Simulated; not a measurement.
# Single-point calculation of LaZn (part 1 of 2)

System: LaZn (32 atoms in the cell).
Method: DFT PBEsol, scalar-relativistic, plane waves, PAW, no spin polarisation.

The structure was built on a prototype by a generator; it need not be a known phase. It belongs to a series of runs on one base structure; here: the perfect crystal in a cell of 32 atoms. Figures and captions count atoms from 1; the log counts them from 0 in places.

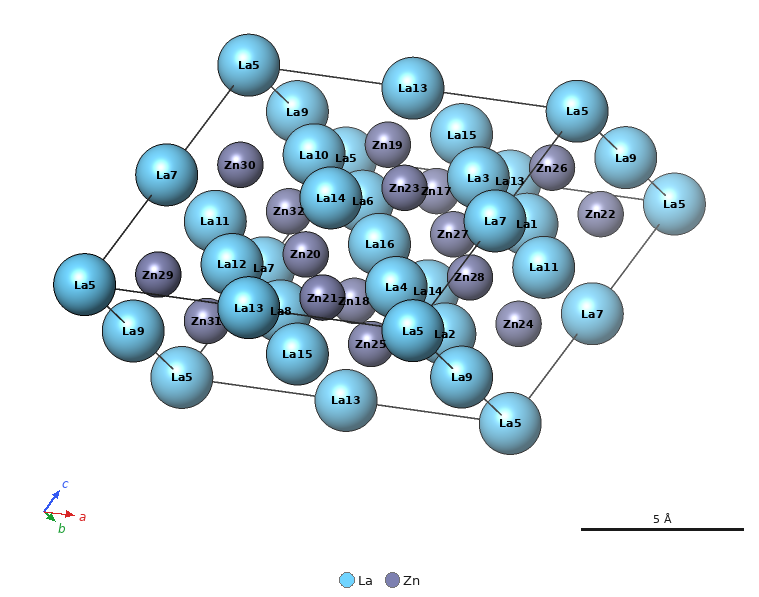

Fig. 1: The structure (spheres-only view of the cell of the calculation, seen at an oblique angle; atoms are numbered from 1 in the order of the input). An atom can appear more than once, as a periodic image.

The input
```yaml
crystal:
  lattice:
    - [7.3874495355, 7.3874495355, 0.0]
    - [7.3874495355, 0.0, -7.3874495355]
    - [0.0, 7.3874495355, -7.3874495355]
  atoms:
    - { symbol: La, position: [0.75, 0.75, 0.75] }
    - { symbol: La, position: [0.75, 0.75, 0.25] }
    - { symbol: La, position: [0.75, 0.25, 0.75] }
    - { symbol: La, position: [0.75, 0.25, 0.25] }
    - { symbol: La, position: [0.0, 0.0, 0.0] }
    - { symbol: La, position: [0.25, 0.75, 0.75] }
    - { symbol: La, position: [0.0, 0.0, 0.5] }
    - { symbol: La, position: [0.25, 0.75, 0.25] }
    - { symbol: La, position: [0.0, 0.5, 0.0] }
    - { symbol: La, position: [0.25, 0.25, 0.75] }
    - { symbol: La, position: [0.0, 0.5, 0.5] }
    - { symbol: La, position: [0.25, 0.25, 0.25] }
    - { symbol: La, position: [0.5, 0.0, 0.0] }
    - { symbol: La, position: [0.5, 0.0, 0.5] }
    - { symbol: La, position: [0.5, 0.5, 0.0] }
    - { symbol: La, position: [0.5, 0.5, 0.5] }
    - { symbol: Zn, position: [0.375, 0.875, 0.875] }
    - { symbol: Zn, position: [0.375, 0.875, 0.375] }
    - { symbol: Zn, position: [0.375, 0.375, 0.875] }
    - { symbol: Zn, position: [0.375, 0.375, 0.375] }
    - { symbol: Zn, position: [0.625, 0.125, 0.125] }
    - { symbol: Zn, position: [0.875, 0.875, 0.875] }
    - { symbol: Zn, position: [0.625, 0.125, 0.625] }
    - { symbol: Zn, position: [0.875, 0.875, 0.375] }
    - { symbol: Zn, position: [0.625, 0.625, 0.125] }
    - { symbol: Zn, position: [0.875, 0.375, 0.875] }
    - { symbol: Zn, position: [0.625, 0.625, 0.625] }
    - { symbol: Zn, position: [0.875, 0.375, 0.375] }
    - { symbol: Zn, position: [0.125, 0.125, 0.125] }
    - { symbol: Zn, position: [0.125, 0.125, 0.625] }
    - { symbol: Zn, position: [0.125, 0.625, 0.125] }
    - { symbol: Zn, position: [0.125, 0.625, 0.625] }
basis:
  ecutwfc: 420
  xc_grid: 2
kpoints:
  mp_grid: { grid: [3, 3, 3], shift: [0.0, 0.0, 0.0] }
hamiltonian:
  xc: pbesol
scf:
  occupations: { method: gaussian, width: 0.05 }
output:
  forces: true
  stress: true
  eigenvalues: true
  write_density: true
  write_potential: true
  elf: true
  volumetric_format: npy
```

Command:
```bash
dft run input.yaml --threads 8 --pin off --max-ram 14336MiB --backend cpu --events-out ev --progress --plain --runs-dir out
```

Output
```
Engine: dft, x86_64-unknown-linux-gnu
Pseudopotentials: kind: paw
Pseudopotential: La, paw, valence charge 11, recommended cutoff 420 eV (normal), La.paw
Pseudopotential: Zn, paw, valence charge 12, recommended cutoff 420 eV (normal), Zn.paw
Functional definition: PBEsol
  exchange = pbesol_x
  correlation = pbesol_c
Crystal: 32 atoms, lattice volume = 806.331 Å³
Basis set: ecut = 420 eV, 15665 PW (Γ), exchange–correlation on 144×144×144 points (8 copies of the dense FFT grid, shifted against one another)
Bands: 221, of which v1, the nominal top of the filled ones, is band 184 counted from 1 (183 counted from 0)
Symmetry: 768 space group operations
Space group: Pm-3m (ITA 221), of the structure as read, at distance tolerance 9.3e-5 Å
k-points: 4 of 27
Non-local potential: La, projectors of the file, l = 0: 3, l = 1: 2, l = 2: 2, l = 3: 3
Non-local potential: Zn, projectors of the file, l = 0: 2, l = 1: 2, l = 2: 3, l = 3: 1
PAW form: soft (Blöchl's): semilocal exchange-correlation on the pseudo side does not see the compensation charge
PAW frozen core: La, regenerated for the run's functional, and the local potential with it (the file was generated under x = pbe(κ = 0.804, μ = 0.2195149727645171), c = pbe(β = 0.06672455060314922))
PAW frozen core: Zn, regenerated for the run's functional, and the local potential with it (the file was generated under x = pbe(κ = 0.804, μ = 0.2195149727645171), c = pbe(β = 0.06672455060314922))
PAW one-centre angular grid: La, 590 points (default); XC on 64 Gauss nodes
PAW one-centre angular grid: Zn, 590 points (default); XC on 64 Gauss nodes
Initial density: superposition of atomic densities (neutral atoms: chi_scale 0, normalization atom), corrected by the library's trained network
Initial wavefunctions: pseudopotential atomic-orbital guess
Functional: x = pbesol(κ = 0.804, μ = 0.12345679012345678), c = pbesol(β = 0.046)
SCF iter   1: F=—  HF=-151083.856431 eV  |F-HF|=—  |Δ(HF+E_count)|=         —  Δρ=3.44e-3  dr2=4.45e-2  ethr=1.77e-3  ⟨swp⟩=13.0  Hψ=5356  notcnv=0
preconditioner: auto → Kerker (q_TF=auto, 2.394 Å⁻¹)  [metal: Δε(μ)=0.051 eV  Ē_g=9.508 eV  σ=0.050 eV  W_gap=0.47  n_scr=168 (ndim 8)  ℏωp=24.0 eV  f_vac=0.000  D(μ)=30.27/eV (n_scr^D=258)]
SCF iter   2: F=—  HF=-151083.846481 eV  |F-HF|=—  |Δ(HF+E_count)|=   9.95e-3  Δρ=9.82e-4  dr2=5.68e-3  ethr=1.21e-5  ⟨swp⟩=2.0  Hψ=1763  notcnv=0  defer=9
SCF iter   3: F=—  HF=-151083.843663 eV  |F-HF|=—  |Δ(HF+E_count)|=   2.82e-3  Δρ=8.66e-4  dr2=3.31e-3  ethr=1.54e-6  ⟨swp⟩=2.0  Hψ=1264  notcnv=0  defer=9
SCF iter   4: F=—  HF=-151083.843001 eV  |F-HF|=—  |Δ(HF+E_count)|=   6.62e-4  Δρ=3.26e-4  dr2=5.32e-4  ethr=9.00e-7  ⟨swp⟩=2.8  Hψ=1281  notcnv=0  defer=9
SCF iter   5: F=—  HF=-151083.842941 eV  |F-HF|=—  |Δ(HF+E_count)|=   6.04e-5  Δρ=8.17e-5  dr2=3.30e-5  ethr=1.45e-7  ⟨swp⟩=2.0  Hψ=930  notcnv=0  defer=9
SCF iter   6: F=—  HF=-151083.842634 eV  |F-HF|=—  |Δ(HF+E_count)|=   3.07e-4  Δρ=1.13e-5  dr2=6.32e-7  ethr=8.96e-9  ⟨swp⟩=2.0  Hψ=942  notcnv=0  defer=9
SCF iter   7: F=-151083.842634 eV  HF=-151083.842634 eV  |F-HF|=7.57e-10  |Δ(HF+E_count)|=   5.25e-8  Δρ=1.16e-6  dr2=7.37e-9  ethr=2.72e-11  ⟨swp⟩=17.8  Hψ=7203  notcnv=0
SCF 1 converged in 7 iterations: F = -151083.842634 eV  dr2 = 7.37e-9
  greatest PAW one-centre occupation: 0.983 electrons in one spin orbital (limit 2), on the Zn atom at site 31 (counted from 0), in its partial waves of l = 2
```

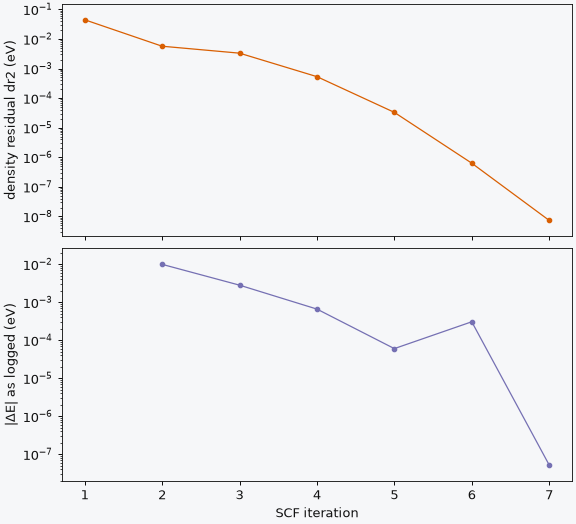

Fig. 2: Convergence of the self-consistent field: density residual dr2 and size of the energy change against the SCF iteration. The residual falls at every step.

```
SCF converged after 7 iterations
Free energy (F): -151083.842634 eV
Harris-Foulkes:  -151083.842634 eV  (|F-HF|=7.57e-10)
Internal energy: -151083.804402 eV  (E = F + TS)
E sigma→0 (E₀):  -151083.823518 eV
Entropy (-TS):   -0.038232 eV (-1.195 meV/atom)
Fermi energy:    11.191804 eV
--- Per-component energies (eV) ---
  E_band       = 233.432799
  E_kinetic    = 5189.043250
  E_local      = -32823.198699  (includes V_loc(G=0)·N_el)
  E_nonlocal   = 11315.675932
  E_hartree    = 13507.399931
  E_xc         = -4399.037411
  E_vxc        = -3212.652609  (∫ρ·V_xc dr)
  E_paw        = -113837.263185  (= ΣΔE_a)
  E_vpaw       = -7250.240380  (= ΣTr[D̂ρ^β])
  E_aug_tail   = -0.006111  (compensation charges beyond the density's cutoff)
  E_ewald      = -30051.887940
  E_core_change = 15.469830  (= ΣΔE_core)
  E_smearing   = -0.038232  (= −TS)
  E_closure    = -0.000000  (closes the sum)
  Σ components = -151083.842634   (vs F -151083.842634, Δ=0.00e0)
--- Forces (eV/Å), atoms counted from 1 ---
  atom   1  La     0.00000000     0.00000000    -0.00000000
  atom   2  La     0.00000000    -0.00000000     0.00000000
  atom   3  La    -0.00000000    -0.00000000     0.00000000
  atom   4  La     0.00000000    -0.00000000    -0.00000000
  atom   5  La     0.00000000    -0.00000000    -0.00000000
  atom   6  La     0.00000000     0.00000000     0.00000000
  atom   7  La     0.00000000     0.00000000     0.00000000
  atom   8  La     0.00000000     0.00000000     0.00000000
  atom   9  La     0.00000000     0.00000000     0.00000000
  atom  10  La     0.00000000     0.00000000    -0.00000000
  atom  11  La     0.00000000    -0.00000000    -0.00000000
  atom  12  La     0.00000000     0.00000000    -0.00000000
  atom  13  La     0.00000000     0.00000000     0.00000000
  atom  14  La     0.00000000     0.00000000    -0.00000000
  atom  15  La     0.00000000     0.00000000     0.00000000
  atom  16  La     0.00000000     0.00000000     0.00000000
  atom  17  Zn     0.00000000     0.00000000     0.00000000
  atom  18  Zn     0.00000000    -0.00000000    -0.00000000
  atom  19  Zn     0.00000000     0.00000000    -0.00000000
  atom  20  Zn    -0.00000000     0.00000000    -0.00000000
  atom  21  Zn     0.00000000     0.00000000     0.00000000
  atom  22  Zn     0.00000000     0.00000000     0.00000000
  atom  23  Zn     0.00000000    -0.00000000    -0.00000000
  atom  24  Zn     0.00000000     0.00000000     0.00000000
  atom  25  Zn    -0.00000000     0.00000000     0.00000000
  atom  26  Zn     0.00000000     0.00000000    -0.00000000
  atom  27  Zn    -0.00000000     0.00000000    -0.00000000
  atom  28  Zn     0.00000000     0.00000000     0.00000000
  atom  29  Zn     0.00000000     0.00000000     0.00000000
  atom  30  Zn     0.00000000    -0.00000000     0.00000000
  atom  31  Zn     0.00000000     0.00000000     0.00000000
  atom  32  Zn     0.00000000    -0.00000000     0.00000000
  max |Σ_I F_I| component: 4.72e-27 eV/Å
--- Stress (GPa, compression-positive) ---
       -0.260118      -0.000000      -0.000000
        0.000000      -0.260118      -0.000000
        0.000000       0.000000      -0.260118
  P = ⅓ Tr σ = -0.2601 GPa (-2.601 kbar)
--- Band table (eV) ---
  k-point 0: bands = ["-21.4730", "-21.3900", "-21.3900", "-21.3900", "-21.3525", "-21.3525", "-21.3525", "-21.3525", "-21.3525", "-21.3525", "-21.3525", "-21.3525", "-21.3115", "-21.3115", "-21.3115", "-21.2350", "-5.7484", "-5.7484", "-5.7484", "-5.5601", "-5.5601", "-5.5601", "-5.5601", "-5.5601", "-5.5601", "-5.4313", "-5.4313", "-5.4313", "-5.1997", "-5.1997", "-5.1997", "-5.1997", "-5.1997", "-5.1997", "-5.1997", "-5.1997", "-5.1361", "-5.1361", "-5.1361", "-5.1361",
      "-5.1361", "-5.1361", "-5.1361", "-5.1361", "-5.1361", "-5.1361", "-5.1361", "-5.1361", "-5.1361", "-5.1361", "-5.1361", "-5.1361", "-4.7819", "-4.7819", "-4.7819", "-4.6940", "-4.6940", "-4.6940", "-4.6940", "-4.6940", "-4.6940", "-4.5960", "-4.5960", "-4.5960", "4.1568", "4.1568", "4.1850", "4.1850", "4.1850", "4.2058", "4.2058", "4.2058", "4.2128", "4.2128", "4.2128", "4.2409", "4.2409", "4.2409", "4.2409", "4.2409",
      "4.2409", "4.2624", "4.2624", "4.2624", "4.2624", "4.2624", "4.2624", "4.2624", "4.2624", "4.2861", "4.2861", "4.2861", "4.2861", "4.2861", "4.2861", "4.2861", "4.2861", "4.2861", "4.2861", "4.2861", "4.2861", "4.2861", "4.2861", "4.2861", "4.2861", "4.3182", "4.3182", "4.3182", "4.3259", "4.3259", "4.3259", "4.3259", "4.3259", "4.3259", "4.3259", "4.3259", "4.3259", "4.3259", "4.3259", "4.3259",
      "4.3259", "4.3259", "4.3259", "4.3259", "4.3262", "4.3262", "4.3262", "4.3262", "4.3262", "4.3262", "4.3270", "4.3270", "4.3270", "4.3311", "4.3311", "4.3311", "4.3627", "4.3627", "4.3627", "4.4425", "4.4425", "4.4425", "4.4464", "4.4464", "5.0604", "6.8867", "6.8867", "6.8867", "7.0943", "7.0943", "7.0943", "7.0943", "7.0943", "7.0943", "7.0943", "7.0943", "7.9754", "7.9754", "7.9754", "8.6030",
      "8.6030", "8.6030", "8.9848", "8.9848", "8.9848", "9.6287", "10.7653", "10.7653", "10.9430", "10.9430", "10.9430", "10.9430", "10.9430", "10.9430", "10.9430", "10.9430", "10.9430", "10.9430", "10.9430", "10.9430", "10.9430", "10.9430", "10.9430", "10.9430", "11.2710", "11.2710", "11.2710", "11.5826", "11.5826", "11.5826", "11.7672", "11.7672", "11.7672", "11.7672", "11.7672", "11.7672", "12.0657", "12.0657", "12.0657", "12.0657",
      "12.0657", "12.0657", "12.0657", "12.0657", "12.3915", "12.3915", "12.3915", "12.3915", "12.3915", "12.3915", "12.6891", "12.6891", "12.6891", "12.6891", "12.6891", "12.6891", "12.6891", "12.6891", "12.6891", "12.6891", "12.6891"]
```

Timing: the PBEsol single point behind this (32 atoms in its input) needed 10 s on 8 threads of AMD EPYC 7R43 (Zen 3), with a peak memory of 4.1 GiB. The host was shared with other jobs. The program was a development build.
